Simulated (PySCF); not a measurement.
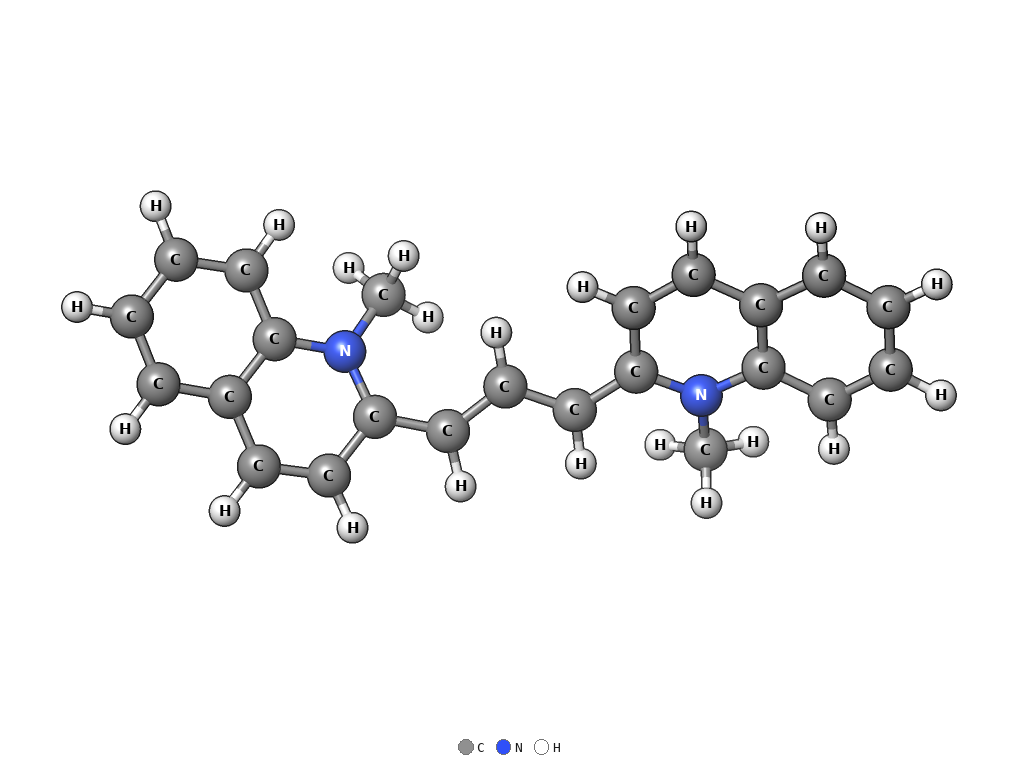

Charge +1, singlet. The geometry was computed by an optimisation with GFN2-xTB. No frequency run is at hand to confirm it as a minimum. Properties computed with B3LYP/def2-SVP, gas phase (PySCF 2.14.0). Excitations: vertical, Tamm–Dancoff approximation.

Computed properties:

The species is C₂₃H₂₁N₂⁺ (`CN1/C(=C/C=C/c2ccc3ccccc3[n+]2C)C=Cc2ccccc21`).
- HOMO energy (Kohn–Sham orbital): −8.06 eV
- LUMO energy (Kohn–Sham orbital): −5.53 eV
- HOMO–LUMO gap: 2.53 eV
- mean static polarisability: 414.0 bohr³
- lowest vertical singlet excitation: 2.80 eV
- its oscillator strength: 2.323

Time and hardware: the PySCF run behind this (46 atoms in its input) took 80 s (wall time) on 2 threads of Arm Neoverse N1, with a peak memory of 1.2 GiB. The host was shared with other jobs, which can slow a run.
